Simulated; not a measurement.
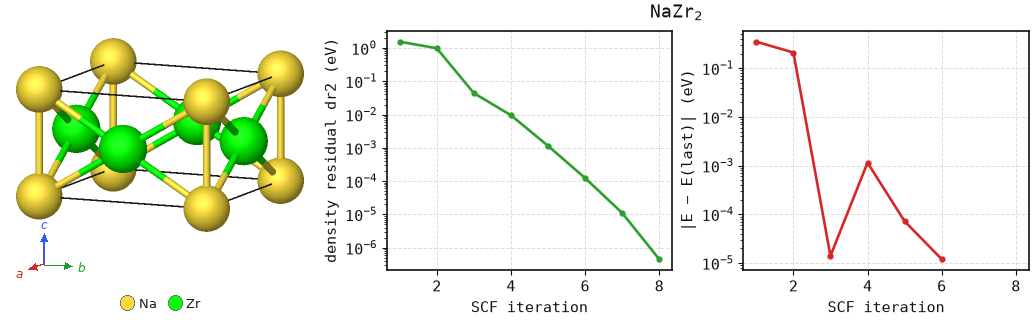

Beside the plot: the structure in its conventional cell.

The plot shows the SCF iterations of a calculation: density residual dr2, distance of the Harris–Foulkes energy from its last value. Energy differences below 3 × 10⁻⁶ eV aren't drawn.

NaZr₂ (3 atoms in the cell), run with an electronic-structure code.

```
crystal:
  lattice:
    - [5.1294229406, 0.0, 0.0]
    - [0.0, 5.1294229406, 0.0]
    - [0.0, 0.0, 3.0364173141]
  atoms:
    - { symbol: Na, position: [0.0, 0.0, 0.0] }
    - { symbol: Zr, position: [0.0, 0.5, 0.5] }
    - { symbol: Zr, position: [0.5, 0.0, 0.5] }
basis:
  ecutwfc: 420
kpoints:
  mp_grid: { grid: [10, 10, 14] }
hamiltonian:
  xc: pbe
  hubbard: { sites: [{ species: Zr, l: d, u_eff: 1.0 }], double_counting: amf }
  pseudopotentials: { kind: paw_fr }
scf:
  occupations: { method: gaussian, width: 0.1 }
output:
  forces: true
  eigenvalues: true
  stress: true
magnetization:
  noncollinear: true
  spin_orbit: true
```

Command:
```bash
dft run input.yaml --threads 1 --pin off --max-ram 2560MiB --backend cpu --events-out ev --progress --plain --runs-dir out
```

**Did the calculation converge?**

It was still iterating, at step 8, when the time limit ended it. The residual is still falling at the last step (down to 5 × 10⁻⁷).

Time and hardware: the run behind this (3 atoms in its input) was stopped at its time limit after 48 s of wall time on one thread of Intel Xeon 6975P-C (Granite Rapids), with a peak memory of 1.6 GiB. The host was shared with other jobs. The program was a development build.
